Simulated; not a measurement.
## Molecular dynamics of CH8OSi (part 1 of 3)

CH8OSi, computed with RKS revPBE/def2-SVP.

It belongs to a series of runs on one base structure; here: dynamics from the highest image of the converged band.

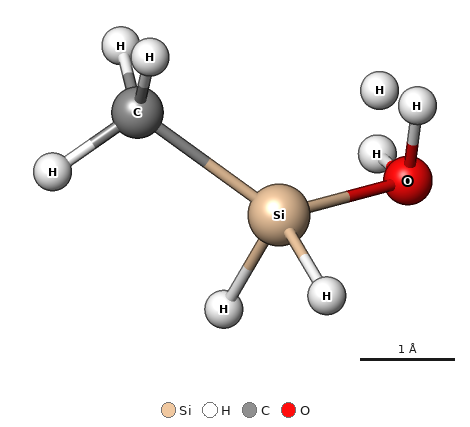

The input geometry (ball-and-stick view, seen at a tilt). Bond lengths as drawn: C–H 1.11 Å, C–Si 1.91 Å, H–O 0.98 to 1.15 Å, H–Si 1.50 to 1.53 Å and O–Si 1.96 Å.

## Summary

| quantity | value |
| --- | --- |
| outcome | finished |
| mean temperature over the second half | 1313 K |
| trajectory | 200 steps, 100 fs |
| ensemble | nve |
| temperature in the input | 300.0 K |
| time step | 0.5 fs |
| potential energy (last step) | −11084.0850 eV |
| mean-field energy (last step) | −11084.0850 eV |
| largest force (length of the vector) (last step) | 2.686 eV/Å |
| hardware | 2 threads of Intel Xeon (Sapphire Rapids), 16 GiB of memory available, shared host |
| wall time | 3 min (CPU time 5.7 min) |
| peak memory | 0.13 GiB |

## Notes

So short a trajectory is not equilibrated.

## The input
```yaml
crystal:
  periodic: [false, false, false]
  atoms:
    - { symbol: Si, position_ang: [-0.583683, 0.14568, -0.266218] }
    - { symbol: H, position_ang: [0.072467, -1.476125, -0.62094] }
    - { symbol: H, position_ang: [-1.984595, -0.357023, -0.480003] }
    - { symbol: H, position_ang: [-0.715178, 1.659592, -0.442525] }
    - { symbol: C, position_ang: [0.108761, 0.020337, 1.50564] }
    - { symbol: H, position_ang: [0.57639, -0.898281, -1.449717] }
    - { symbol: O, position_ang: [0.47415, 0.146559, -1.921306] }
    - { symbol: H, position_ang: [-0.38915, 0.770809, 2.155505] }
    - { symbol: H, position_ang: [-0.019487, -0.99215, 1.937559] }
    - { symbol: H, position_ang: [1.195338, 0.253402, 1.508855] }
    - { symbol: H, position_ang: [1.265087, 0.727202, -1.926751] }
basis:
  gaussian: { orbitals: def2-SVP }
hamiltonian:
  xc: revpbe
md:
  timestep: 0.5
  n_steps: 200
  ensemble: nve
  temperature: 300.0
  initial_velocities: maxwell_boltzmann
  seed: 4658
```

Launch command:
```bash
dft run input.yaml --threads 2 --pin off --max-ram 3072MiB --backend cpu --events-out ev --progress --plain --runs-dir out
```

## Output
```
Engine: dft, x86_64-unknown-linux-gnu
Functional definition: revPBE
  parameter kappa = 1.245
  parameter beta = 0.06672455060314922
  exchange = pbe_x(kappa = kappa, mu = beta*pi^2/3)
  correlation = pbe_c(beta = beta)
961 factors; their error is unknown
mean field evaluation 1: about -11073.9483 eV, gradient 6.4e1 eV
mean field evaluation 2: about -11054.4295 eV, gradient 1.1e2 eV
mean field evaluation 4: about -11082.7952 eV, gradient 7.8e0 eV
mean field evaluation 8: about -11082.9472 eV, gradient 5.3e-2 eV
mean field evaluation 16: about -11082.8961 eV, gradient 6.2e-5 eV
mean field -11082.89612082 eV, -407.2889201832 hartree, gradient 6.2e-5 eV, S^2 0.000000; 0 other end points of the search recorded, 0 dependent functions left out
the calculation of the forces begins
reference -11082.89616388 eV, -407.2889217657 hartree; 18, 18 occupied and 68, 68 virtual orbitals, 961 factors
md step     0: t =     0.00 fs  T =   300.0 K  F+E_penalty+E_count = -11082.89612082 eV  E_kin = 0.349002 eV  conserved = -11082.54711882 eV  (25 SCF iters)
these checks for a lower state are left out or cut short: starts, cluster_reference, orbital_swaps, neighbouring_geometries, increment
961 factors; their error is unknown
mean field -11082.88663125 eV, -407.2885714481 hartree, gradient 1.1e-5 eV, S^2 0.000000; 0 other end points of the search recorded, 0 dependent functions left out
the calculation of the forces begins
reference -11082.88667437 eV, -407.2885730327 hartree; 18, 18 occupied and 68, 68 virtual orbitals, 961 factors
md step     1: t =     0.50 fs  T =   292.0 K  F+E_penalty+E_count = -11082.88663125 eV  E_kin = 0.339713 eV  conserved = -11082.54691870 eV  (29 SCF iters)
[... from here on the SCF iterations and repeated set-up lines of each step are left out, up to the last step ...]
md step     2: t =     1.00 fs  T =   270.6 K  F+E_penalty+E_count = -11082.86126171 eV  E_kin = 0.314756 eV  conserved = -11082.54650559 eV  (29 SCF iters)
md step     3: t =     1.50 fs  T =   241.0 K  F+E_penalty+E_count = -11082.82638047 eV  E_kin = 0.280357 eV  conserved = -11082.54602386 eV  (29 SCF iters)
md step     4: t =     2.00 fs  T =   209.7 K  F+E_penalty+E_count = -11082.78955030 eV  E_kin = 0.243956 eV  conserved = -11082.54559469 eV  (29 SCF iters)
md step     5: t =     2.50 fs  T =   182.5 K  F+E_penalty+E_count = -11082.75755969 eV  E_kin = 0.212254 eV  conserved = -11082.54530521 eV  (29 SCF iters)
md step     6: t =     3.00 fs  T =   163.1 K  F+E_penalty+E_count = -11082.73498946 eV  E_kin = 0.189781 eV  conserved = -11082.54520830 eV  (30 SCF iters)
md step     7: t =     3.50 fs  T =   153.1 K  F+E_penalty+E_count = -11082.72336791 eV  E_kin = 0.178052 eV  conserved = -11082.54531558 eV  (30 SCF iters)
md step     8: t =     4.00 fs  T =   150.8 K  F+E_penalty+E_count = -11082.72102590 eV  E_kin = 0.175441 eV  conserved = -11082.54558462 eV  (29 SCF iters)
md step     9: t =     4.50 fs  T =   152.9 K  F+E_penalty+E_count = -11082.72383558 eV  E_kin = 0.177926 eV  conserved = -11082.54590936 eV  (29 SCF iters)
md step    10: t =     5.00 fs  T =   155.4 K  F+E_penalty+E_count = -11082.72692550 eV  E_kin = 0.180790 eV  conserved = -11082.54613562 eV  (29 SCF iters)
md step    11: t =     5.50 fs  T =   155.5 K  F+E_penalty+E_count = -11082.72705753 eV  E_kin = 0.180932 eV  conserved = -11082.54612574 eV  (29 SCF iters)
md step    12: t =     6.00 fs  T =   153.7 K  F+E_penalty+E_count = -11082.72464186 eV  E_kin = 0.178779 eV  conserved = -11082.54586265 eV  (29 SCF iters)
md step    13: t =     6.50 fs  T =   153.3 K  F+E_penalty+E_count = -11082.72385022 eV  E_kin = 0.178331 eV  conserved = -11082.54551927 eV  (29 SCF iters)
md step    14: t =     7.00 fs  T =   158.6 K  F+E_penalty+E_count = -11082.72992760 eV  E_kin = 0.184546 eV  conserved = -11082.54538163 eV  (29 SCF iters)
md step    15: t =     7.50 fs  T =   171.4 K  F+E_penalty+E_count = -11082.74497641 eV  E_kin = 0.199350 eV  conserved = -11082.54562673 eV  (29 SCF iters)
md step    16: t =     8.00 fs  T =   188.5 K  F+E_penalty+E_count = -11082.76542617 eV  E_kin = 0.219264 eV  conserved = -11082.54616188 eV  (29 SCF iters)
md step    17: t =     8.50 fs  T =   203.5 K  F+E_penalty+E_count = -11082.78344782 eV  E_kin = 0.236749 eV  conserved = -11082.54669866 eV  (26 SCF iters)
md step    18: t =     9.00 fs  T =   210.0 K  F+E_penalty+E_count = -11082.79129061 eV  E_kin = 0.244334 eV  conserved = -11082.54695655 eV  (29 SCF iters)
md step    19: t =     9.50 fs  T =   205.3 K  F+E_penalty+E_count = -11082.78558700 eV  E_kin = 0.238794 eV  conserved = -11082.54679295 eV  (29 SCF iters)
md step    20: t =    10.00 fs  T =   191.9 K  F+E_penalty+E_count = -11082.76952882 eV  E_kin = 0.223292 eV  conserved = -11082.54623708 eV  (29 SCF iters)
md step    21: t =    10.50 fs  T =   177.7 K  F+E_penalty+E_count = -11082.75227709 eV  E_kin = 0.206780 eV  conserved = -11082.54549714 eV  (29 SCF iters)
md step    22: t =    11.00 fs  T =   172.5 K  F+E_penalty+E_count = -11082.74556375 eV  E_kin = 0.200637 eV  conserved = -11082.54492710 eV  (29 SCF iters)
md step    23: t =    11.50 fs  T =   183.4 K  F+E_penalty+E_count = -11082.75823945 eV  E_kin = 0.213381 eV  conserved = -11082.54485823 eV  (30 SCF iters)
md step    24: t =    12.00 fs  T =   211.5 K  F+E_penalty+E_count = -11082.79137176 eV  E_kin = 0.246011 eV  conserved = -11082.54536061 eV  (29 SCF iters)
md step    25: t =    12.50 fs  T =   250.2 K  F+E_penalty+E_count = -11082.83725724 eV  E_kin = 0.291077 eV  conserved = -11082.54618072 eV  (29 SCF iters)
md step    26: t =    13.00 fs  T =   289.0 K  F+E_penalty+E_count = -11082.88317669 eV  E_kin = 0.336238 eV  conserved = -11082.54693821 eV  (29 SCF iters)
md step    27: t =    13.50 fs  T =   317.9 K  F+E_penalty+E_count = -11082.91713717 eV  E_kin = 0.369777 eV  conserved = -11082.54736019 eV  (29 SCF iters)
md step    28: t =    14.00 fs  T =   330.8 K  F+E_penalty+E_count = -11082.93220038 eV  E_kin = 0.384846 eV  conserved = -11082.54735481 eV  (29 SCF iters)
md step    29: t =    14.50 fs  T =   327.6 K  F+E_penalty+E_count = -11082.92812457 eV  E_kin = 0.381158 eV  conserved = -11082.54696639 eV  (29 SCF iters)
md step    30: t =    15.00 fs  T =   313.3 K  F+E_penalty+E_count = -11082.91078126 eV  E_kin = 0.364444 eV  conserved = -11082.54633680 eV  (29 SCF iters)
md step    31: t =    15.50 fs  T =   295.9 K  F+E_penalty+E_count = -11082.88990918 eV  E_kin = 0.344220 eV  conserved = -11082.54568868 eV  (29 SCF iters)
md step    32: t =    16.00 fs  T =   283.9 K  F+E_penalty+E_count = -11082.87559086 eV  E_kin = 0.330328 eV  conserved = -11082.54526331 eV  (29 SCF iters)
md step    33: t =    16.50 fs  T =   283.1 K  F+E_penalty+E_count = -11082.87452467 eV  E_kin = 0.329331 eV  conserved = -11082.54519344 eV  (29 SCF iters)
md step    34: t =    17.00 fs  T =   294.4 K  F+E_penalty+E_count = -11082.88794921 eV  E_kin = 0.342517 eV  conserved = -11082.54543200 eV  (29 SCF iters)
md step    35: t =    17.50 fs  T =   315.0 K  F+E_penalty+E_count = -11082.91228002 eV  E_kin = 0.366464 eV  conserved = -11082.54581577 eV  (27 SCF iters)
md step    36: t =    18.00 fs  T =   339.8 K  F+E_penalty+E_count = -11082.94154010 eV  E_kin = 0.395337 eV  conserved = -11082.54620344 eV  (29 SCF iters)
md step    37: t =    18.50 fs  T =   363.7 K  F+E_penalty+E_count = -11082.96963858 eV  E_kin = 0.423106 eV  conserved = -11082.54653249 eV  (29 SCF iters)
md step    38: t =    19.00 fs  T =   382.4 K  F+E_penalty+E_count = -11082.99159514 eV  E_kin = 0.444836 eV  conserved = -11082.54675920 eV  (30 SCF iters)
md step    39: t =    19.50 fs  T =   393.4 K  F+E_penalty+E_count = -11083.00445752 eV  E_kin = 0.457686 eV  conserved = -11082.54677157 eV  (29 SCF iters)
md step    40: t =    20.00 fs  T =   397.6 K  F+E_penalty+E_count = -11083.00901624 eV  E_kin = 0.462602 eV  conserved = -11082.54641412 eV  (29 SCF iters)
md step    41: t =    20.50 fs  T =   400.6 K  F+E_penalty+E_count = -11083.01178116 eV  E_kin = 0.466083 eV  conserved = -11082.54569797 eV  (29 SCF iters)
md step    42: t =    21.00 fs  T =   411.9 K  F+E_penalty+E_count = -11083.02422142 eV  E_kin = 0.479200 eV  conserved = -11082.54502139 eV  (28 SCF iters)
md step    43: t =    21.50 fs  T =   439.7 K  F+E_penalty+E_count = -11083.05649808 eV  E_kin = 0.511490 eV  conserved = -11082.54500853 eV  (29 SCF iters)
md step    44: t =    22.00 fs  T =   483.6 K  F+E_penalty+E_count = -11083.10846053 eV  E_kin = 0.562555 eV  conserved = -11082.54590539 eV  (27 SCF iters)
md step    45: t =    22.50 fs  T =   532.2 K  F+E_penalty+E_count = -11083.16636774 eV  E_kin = 0.619137 eV  conserved = -11082.54723061 eV  (27 SCF iters)
md step    46: t =    23.00 fs  T =   568.9 K  F+E_penalty+E_count = -11083.20999573 eV  E_kin = 0.661809 eV  conserved = -11082.54818631 eV  (27 SCF iters)
md step    47: t =    23.50 fs  T =   581.2 K  F+E_penalty+E_count = -11083.22446039 eV  E_kin = 0.676172 eV  conserved = -11082.54828813 eV  (28 SCF iters)
md step    48: t =    24.00 fs  T =   567.5 K  F+E_penalty+E_count = -11083.20772553 eV  E_kin = 0.660150 eV  conserved = -11082.54757600 eV  (28 SCF iters)
md step    49: t =    24.50 fs  T =   536.3 K  F+E_penalty+E_count = -11083.17031909 eV  E_kin = 0.623867 eV  conserved = -11082.54645240 eV  (28 SCF iters)
md step    50: t =    25.00 fs  T =   501.9 K  F+E_penalty+E_count = -11083.12932103 eV  E_kin = 0.583889 eV  conserved = -11082.54543236 eV  (27 SCF iters)
md step    51: t =    25.50 fs  T =   477.6 K  F+E_penalty+E_count = -11083.10046220 eV  E_kin = 0.555565 eV  conserved = -11082.54489742 eV  (27 SCF iters)
md step    52: t =    26.00 fs  T =   470.4 K  F+E_penalty+E_count = -11083.09219995 eV  E_kin = 0.547273 eV  conserved = -11082.54492728 eV  (27 SCF iters)
md step    53: t =    26.50 fs  T =   480.5 K  F+E_penalty+E_count = -11083.10430109 eV  E_kin = 0.558962 eV  conserved = -11082.54533866 eV  (27 SCF iters)
md step    54: t =    27.00 fs  T =   502.5 K  F+E_penalty+E_count = -11083.13042601 eV  E_kin = 0.584538 eV  conserved = -11082.54588823 eV  (27 SCF iters)
md step    55: t =    27.50 fs  T =   529.0 K  F+E_penalty+E_count = -11083.16185243 eV  E_kin = 0.615431 eV  conserved = -11082.54642149 eV  (26 SCF iters)
md step    56: t =    28.00 fs  T =   553.0 K  F+E_penalty+E_count = -11083.19013097 eV  E_kin = 0.643285 eV  conserved = -11082.54684636 eV  (27 SCF iters)
md step    57: t =    28.50 fs  T =   568.9 K  F+E_penalty+E_count = -11083.20887687 eV  E_kin = 0.661859 eV  conserved = -11082.54701761 eV  (28 SCF iters)
md step    58: t =    29.00 fs  T =   575.4 K  F+E_penalty+E_count = -11083.21615024 eV  E_kin = 0.669431 eV  conserved = -11082.54671879 eV  (27 SCF iters)
md step    59: t =    29.50 fs  T =   577.3 K  F+E_penalty+E_count = -11083.21745704 eV  E_kin = 0.671580 eV  conserved = -11082.54587656 eV  (27 SCF iters)
md step    60: t =    30.00 fs  T =   585.6 K  F+E_penalty+E_count = -11083.22616139 eV  E_kin = 0.681266 eV  conserved = -11082.54489553 eV  (27 SCF iters)
md step    61: t =    30.50 fs  T =   612.3 K  F+E_penalty+E_count = -11083.25692886 eV  E_kin = 0.712327 eV  conserved = -11082.54460235 eV  (27 SCF iters)
md step    62: t =    31.00 fs  T =   660.4 K  F+E_penalty+E_count = -11083.31373857 eV  E_kin = 0.768246 eV  conserved = -11082.54549242 eV  (27 SCF iters)
md step    63: t =    31.50 fs  T =   718.7 K  F+E_penalty+E_count = -11083.38317349 eV  E_kin = 0.836102 eV  conserved = -11082.54707118 eV  (27 SCF iters)
md step    64: t =    32.00 fs  T =   768.0 K  F+E_penalty+E_count = -11083.44176145 eV  E_kin = 0.893501 eV  conserved = -11082.54826083 eV  (27 SCF iters)
md step    65: t =    32.50 fs  T =   793.7 K  F+E_penalty+E_count = -11083.47169239 eV  E_kin = 0.923335 eV  conserved = -11082.54835739 eV  (27 SCF iters)
md step    66: t =    33.00 fs  T =   794.2 K  F+E_penalty+E_count = -11083.47141416 eV  E_kin = 0.923951 eV  conserved = -11082.54746269 eV  (27 SCF iters)
md step    67: t =    33.50 fs  T =   780.6 K  F+E_penalty+E_count = -11083.45439670 eV  E_kin = 0.908153 eV  conserved = -11082.54624403 eV  (27 SCF iters)
md step    68: t =    34.00 fs  T =   768.3 K  F+E_penalty+E_count = -11083.43925157 eV  E_kin = 0.893846 eV  conserved = -11082.54540605 eV  (27 SCF iters)
md step    69: t =    34.50 fs  T =   768.4 K  F+E_penalty+E_count = -11083.43909313 eV  E_kin = 0.893857 eV  conserved = -11082.54523605 eV  (27 SCF iters)
md step    70: t =    35.00 fs  T =   783.4 K  F+E_penalty+E_count = -11083.45694487 eV  E_kin = 0.911406 eV  conserved = -11082.54553935 eV  (27 SCF iters)
md step    71: t =    35.50 fs  T =   810.0 K  F+E_penalty+E_count = -11083.48827774 eV  E_kin = 0.942316 eV  conserved = -11082.54596185 eV  (27 SCF iters)
md step    72: t =    36.00 fs  T =   842.3 K  F+E_penalty+E_count = -11083.52619346 eV  E_kin = 0.979883 eV  conserved = -11082.54631003 eV  (27 SCF iters)
md step    73: t =    36.50 fs  T =   875.1 K  F+E_penalty+E_count = -11083.56457950 eV  E_kin = 1.017988 eV  conserved = -11082.54659110 eV  (27 SCF iters)
md step    74: t =    37.00 fs  T =   903.9 K  F+E_penalty+E_count = -11083.59838213 eV  E_kin = 1.051519 eV  conserved = -11082.54686286 eV  (27 SCF iters)
md step    75: t =    37.50 fs  T =   924.9 K  F+E_penalty+E_count = -11083.62302282 eV  E_kin = 1.075934 eV  conserved = -11082.54708855 eV  (26 SCF iters)
md step    76: t =    38.00 fs  T =   935.2 K  F+E_penalty+E_count = -11083.63508909 eV  E_kin = 1.087989 eV  conserved = -11082.54710019 eV  (27 SCF iters)
md step    77: t =    38.50 fs  T =   935.3 K  F+E_penalty+E_count = -11083.63479547 eV  E_kin = 1.088080 eV  conserved = -11082.54671570 eV  (27 SCF iters)
md step    78: t =    39.00 fs  T =   930.4 K  F+E_penalty+E_count = -11083.62840523 eV  E_kin = 1.082425 eV  conserved = -11082.54598058 eV  (27 SCF iters)
md step    79: t =    39.50 fs  T =   929.9 K  F+E_penalty+E_count = -11083.62715443 eV  E_kin = 1.081837 eV  conserved = -11082.54531753 eV  (27 SCF iters)
md step    80: t =    40.00 fs  T =   941.8 K  F+E_penalty+E_count = -11083.64084725 eV  E_kin = 1.095576 eV  conserved = -11082.54527105 eV  (27 SCF iters)
md step    81: t =    40.50 fs  T =   966.3 K  F+E_penalty+E_count = -11083.67005907 eV  E_kin = 1.124111 eV  conserved = -11082.54594778 eV  (27 SCF iters)
md step    82: t =    41.00 fs  T =   995.3 K  F+E_penalty+E_count = -11083.70474891 eV  E_kin = 1.157926 eV  conserved = -11082.54682280 eV  (27 SCF iters)
md step    83: t =    41.50 fs  T =  1018.3 K  F+E_penalty+E_count = -11083.73184512 eV  E_kin = 1.184623 eV  conserved = -11082.54722170 eV  (28 SCF iters)
md step    84: t =    42.00 fs  T =  1029.9 K  F+E_penalty+E_count = -11083.74508232 eV  E_kin = 1.198171 eV  conserved = -11082.54691136 eV  (27 SCF iters)
md step    85: t =    42.50 fs  T =  1033.6 K  F+E_penalty+E_count = -11083.74859527 eV  E_kin = 1.202375 eV  conserved = -11082.54622027 eV  (27 SCF iters)
```
